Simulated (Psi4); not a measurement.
# M06-L/def2-SVP run of C3H8S (1-propanethiol)

What is the energy change on altering one bond length of C3H8S (1-propanethiol) at M06-L/def2-SVP? 

Program for the calculation: Psi4 1.11.

2 further runs of the same task are left out: 2 set aside as unsound or not needed.

### 1 The structure to begin with

C3H8S: 12 atoms, total charge 0, spin state singlet. As SMILES, `CCCS`. The shape is that of a PBE0-D4/def2-TZVP optimisation. This is one conformer, not always the lowest.

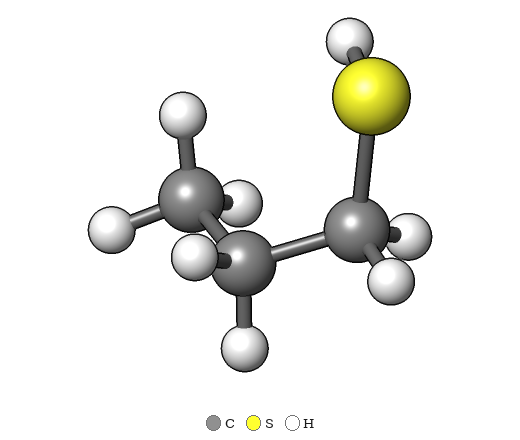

Viewed from a chosen angle; carbon grey, sulfur yellow, hydrogen white.

### 2 The energy at M06-L/def2-SVP

Contents of c3h8s.dat:

```
memory 1600 mb

molecule geom {
  0 1
  C
  C 1 R2
  C 2 R3 1 A3
  S 3 R4 2 A4 1 D4
  H 1 R5 2 A5 3 D5
  H 1 R6 5 A6 2 D6
  H 1 R7 6 A7 5 D7
  H 2 R8 1 A8 7 D8
  H 2 R9 8 A9 3 D9
  H 3 R10 2 A10 9 D10
  H 3 R11 10 A11 2 D11
  H 4 R12 3 A12 10 D12

  R2 = 1.517295
  R3 = 1.519274
  A3 = 113.92492
  R4 = 1.814052
  A4 = 115.29223
  D4 = 66.08452
  R5 = 1.094278
  A5 = 111.20911
  D5 = 56.51185
  R6 = 1.092476
  A6 = 108.02647
  D6 = 122.3277
  R7 = 1.091798
  A7 = 107.43644
  D7 = -115.90516
  R8 = 1.096588
  A8 = 109.46865
  D8 = 55.91889
  R9 = 1.094164
  A9 = 106.68341
  D9 = -116.83234
  R10 = 1.092475
  A10 = 110.29894
  D10 = 60.16983
  R11 = 1.092713
  A11 = 106.90431
  D11 = -120.98099
  R12 = 1.341554
  A12 = 97.57029
  D12 = 167.2336
  symmetry c1
}

set basis def2-SVP
set puream true
set e_convergence 1e-09
set d_convergence 1e-08
set scf_type pk
set dft_radial_points 99
set dft_spherical_points 590

result, w = energy('m06-l', return_wfn=True)
```

Started as:

```
$ psi4 -n 1 c3h8s.dat c3h8s.out
```

c3h8s.out:

```text
[...]
  Running in c1 symmetry.
[...]
  Nuclear repulsion =  167.166500363860990
[...]
  Multiplicity = 1
[...]
  Nalpha       = 21
  Nbeta        = 21
[...]
    Number of basis functions: 100
[...]
   @RKS iter   1:  -516.71481737652846   -1.00859e-01   8.17023e-03 ADIIS/DIIS
[...]
   @RKS iter  12:  -517.09962878625902   -4.09273e-12   8.20124e-09 DIIS
[...]
    Orbital Energies [Eh]
    ---------------------
    Doubly Occupied:
       1A    -88.487316     2A    -10.087973     3A    -10.063674
       4A    -10.055162     5A     -7.883410     6A     -5.798277
       7A     -5.794086     8A     -5.785792     9A     -0.770401
      10A     -0.696676    11A     -0.619014    12A     -0.538432
      13A     -0.438270    14A     -0.419549    15A     -0.381665
      16A     -0.377310    17A     -0.330553    18A     -0.316429
      19A     -0.311804    20A     -0.289679    21A     -0.205869
[...]
  @RKS Final Energy:  -517.09962878625902
   => Energetics <=
    Nuclear Repulsion Energy =            167.1665003638609903
    One-Electron Energy =               -1040.4017952965032237
    Two-Electron Energy =                 401.1089221276016588
    DFT Exchange-Correlation Energy =     -44.9732559812184647
    Empirical Dispersion Energy =           0.0000000000000000
    VV10 Nonlocal Energy =                  0.0000000000000000
    Total Energy =                       -517.0996287862590179
[...]
 Multipole Moments:
 ------------------------------------------------------------------------------------
     Multipole            Electronic (a.u.)      Nuclear  (a.u.)        Total (a.u.)
 ------------------------------------------------------------------------------------
 L = 1.  Multiply by 2.5417464519 to convert [e a0] to [Debye]
 Dipole X            :          3.8785592           -4.4174553           -0.5388961
 Dipole Y            :         -4.7329121            5.0390176            0.3061055
 Dipole Z            :          3.0256227           -3.2807890           -0.2551663
 Magnitude           :                                                    0.6702383
[...]
```

Wall time 51 s (1 thread of AMD EPYC 9R45 (Zen 5), shared host); peak memory 0.81 GiB.

### 3 The distorted shape, same level

Contents of c3h8s.dat:

```
memory 1.6 GB

molecule mol {
  C
  C 1 R2
  C 2 R3 1 A3
  S 3 R4 2 A4 1 D4
  H 1 R5 2 A5 3 D5
  H 1 R6 2 A6 3 D6
  H 1 R7 6 A7 2 D7
  H 2 R8 1 A8 7 D8
  H 2 R9 8 A9 3 D9
  H 3 R10 2 A10 9 D10
  H 3 R11 10 A11 2 D11
  H 4 R12 3 A12 10 D12

  R2 = 1.517295
  R3 = 1.519274
  A3 = 113.92492
  R4 = 1.814052
  A4 = 115.29223
  D4 = 66.08452
  R5 = 1.6414
  A5 = 111.2091
  D5 = 56.51183
  R6 = 1.092476
  A6 = 111.23016
  D6 = -63.94307
  R7 = 1.091798
  A7 = 107.43644
  D7 = 121.78005
  R8 = 1.096588
  A8 = 109.46865
  D8 = 55.91889
  R9 = 1.094164
  A9 = 106.68341
  D9 = -116.83234
  R10 = 1.092475
  A10 = 110.29894
  D10 = 60.16983
  R11 = 1.092713
  A11 = 106.90431
  D11 = -120.98099
  R12 = 1.341554
  A12 = 97.57029
  D12 = 167.2336
  symmetry c1
  no_reorient
  no_com
}

set globals {
  basis                def2-SVP
  puream               true
  e_convergence        1e-09
  d_convergence        1e-08
  scf_type             pk
  dft_radial_points    99
  dft_spherical_points 590
}

E, wfn = energy("m06-l", return_wfn=True)
print_variables()
```

Started as:

```
$ psi4 -i c3h8s.dat -o c3h8s.out -n 1
```

c3h8s.out:

```text
[...]
  Running in c1 symmetry.
[...]
  Nuclear repulsion =  165.495084610764252
[...]
  Multiplicity = 1
[...]
  Nalpha       = 21
  Nbeta        = 21
[...]
    Number of basis functions: 100
[...]
   @RKS iter   1:  -516.58475538654011   -1.15395e-01   8.52060e-03 ADIIS/DIIS
[...]
   @RKS iter  13:  -517.02673628970615   -5.45697e-12   4.05201e-09 DIIS
[...]
    Orbital Energies [Eh]
    ---------------------
    Doubly Occupied:
       1A    -88.489309     2A    -10.097212     3A    -10.090390
       4A    -10.072213     5A     -7.885410     6A     -5.800263
       7A     -5.796063     8A     -5.787828     9A     -0.773167
      10A     -0.696213    11A     -0.615510    12A     -0.535020
      13A     -0.439998    14A     -0.424593    15A     -0.382646
      16A     -0.363281    17A     -0.336710    18A     -0.318768
      19A     -0.294892    20A     -0.280704    21A     -0.208336
[...]
  @RKS Final Energy:  -517.02673628970615
   => Energetics <=
    Nuclear Repulsion Energy =            165.4950846107642519
    One-Electron Energy =               -1036.9337264106691237
    Two-Electron Energy =                 399.2440799196326680
    DFT Exchange-Correlation Energy =     -44.8321744094339252
    Empirical Dispersion Energy =           0.0000000000000000
    VV10 Nonlocal Energy =                  0.0000000000000000
    Total Energy =                       -517.0267362897061503
[...]
 Multipole Moments:
 ------------------------------------------------------------------------------------
     Multipole            Electronic (a.u.)      Nuclear  (a.u.)        Total (a.u.)
 ------------------------------------------------------------------------------------
 L = 1.  Multiply by 2.5417464519 to convert [e a0] to [Debye]
 Dipole X            :          4.4212487           -4.7738118           -0.3525631
 Dipole Y            :         -4.3984310            4.8032559            0.4048249
 Dipole Z            :          3.3497958           -3.4466003           -0.0968044
 Magnitude           :                                                    0.5454860
[...]
```

Run time: 55 s. Hardware: 1 thread of AMD EPYC 9R45 (Zen 5), shared host; peak memory 0.81 GiB.

### 4 Results

At M06-L/def2-SVP:

| quantity | value |
| --- | --- |
| first shape: total energy | -517.09963 Eh |
| first shape: dipole moment | 1.70 D |
| first shape: HOMO energy | -5.60 eV |
| first shape: LUMO energy | 0.64 eV |
| first shape: HOMO–LUMO gap | 6.24 eV |
| distorted shape: total energy | -517.02674 Eh |
| distorted shape: dipole moment | 1.39 D |
| distorted shape: HOMO energy | -5.67 eV |
| distorted shape: LUMO energy | -0.67 eV |
| distorted shape: HOMO–LUMO gap | 4.99 eV |
| energy change with the C1–H5 bond stretched from 1.094 to 1.641 Å | 1.984 eV |

What this shows: With the C1–H5 bond stretched from 1.094 to 1.641 Å the energy rises by 1.98 eV (46 kcal/mol). The first shape isn't relaxed at this level, so the change isn't measured from a minimum.
